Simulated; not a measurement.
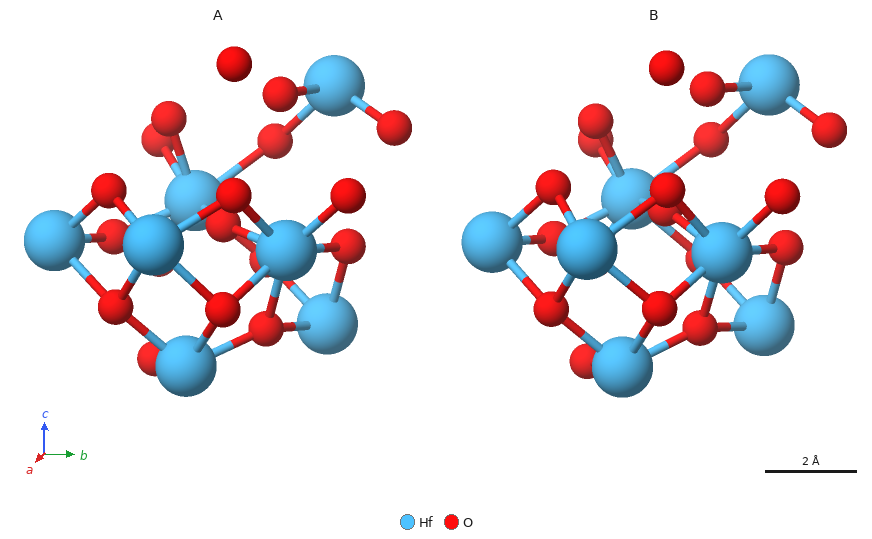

Two geometries of a defect cell of composition Hf31O64 (cell charge −1), drawn at one scale. One is the start of a relaxation, the other its converged end. A ball-and-stick model of the atoms within 4.2 Å of the atom that moves most (axes of the cell of the calculation (origin shifted)), seen slightly off an axis.

Computed with an electronic-structure code, DFT, PBEsol, PAW, plane waves. Settings: plane-wave cutoff 420 eV; k-point mesh 1 × 1 × 1; mesh shifted by (0.25, 0.25, 0.25); collinear spin; atoms relaxed in a fixed cell; force threshold 0.03 eV/Å; at most 80 steps.

Which geometry has the lower energy?

Structure A is the relaxed one. The largest move is that of an O atom, 0.37 Å along [0 −1 −3]. By element the largest moves are O 0.37 Å, Hf 0.14 Å. The cell doesn't change. Near-neighbour distances that change, for instance: Hf–O 2.257 → 2.098 Å, Hf–O 2.173 → 2.055 Å, Hf–O 2.140 → 2.029 Å, Hf–Hf 3.442 → 3.336 Å. Bond angles that change, for instance: Hf–O–Hf 147.9° → 153.6°, Hf–O–Hf 110.5° → 106.9°. Over 9 geometry steps the energy falls by 2.334 eV per cell of the calculation. The largest force component goes from 2.2 to 0.026 eV/Å. The program noted that the starting moments weren't kept.

Limits of the set-up: the cell is charged, on a uniform background, and energies carry no finite-size correction.

The PBEsol relaxation behind this (95 atoms in its input) took 18 s on one NVIDIA GB200 GPU, with 8 threads of Arm Neoverse V2. Command: `dft run in.yaml --threads 8 --pin off --max-ram 118750MiB --runs-dir r --events-out ev --progress --plain --backend cuda --devices 0, --max-vram 170GiB`. The host was shared, and the program was a development build.
